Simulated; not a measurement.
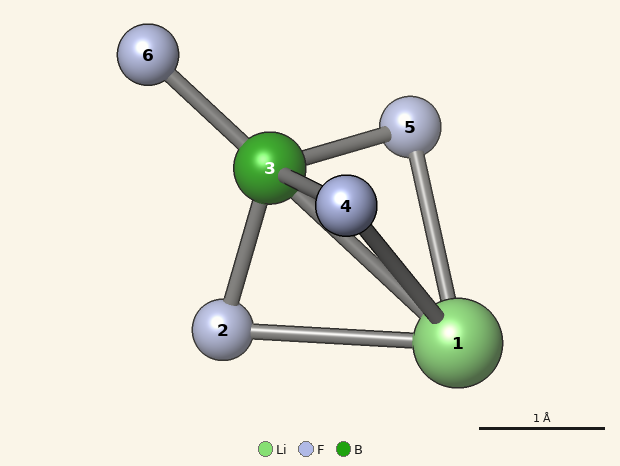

Orthographic view. Depth is shown by fading: the farther an atom, the more it takes the colour of the background. The geometry was computed by an optimisation with PBE0-D4/def2-TZVP.

Give the geometry as a Z-matrix, atoms in numerical order, with these reference atoms: 2 to 1; 3 to 2, 1; 4 to 3, 2, 1; 5 to 3, 4, 1; 6 to 3, 5, 1.

```
Li 
F    1   1.930
B    2   1.432   1    73.7
F    3   1.432   2   102.6   1   -53.1
F    3   1.432   4   102.6   1   -53.1
F    3   1.332   5   115.7   1   180.0
```

Timing: the PBE0-D4/def2-TZVP relaxation behind this (6 atoms in its input) needed 8.5 s on 4 threads of Arm Neoverse V2. The host was shared with other jobs. The program was a development build.
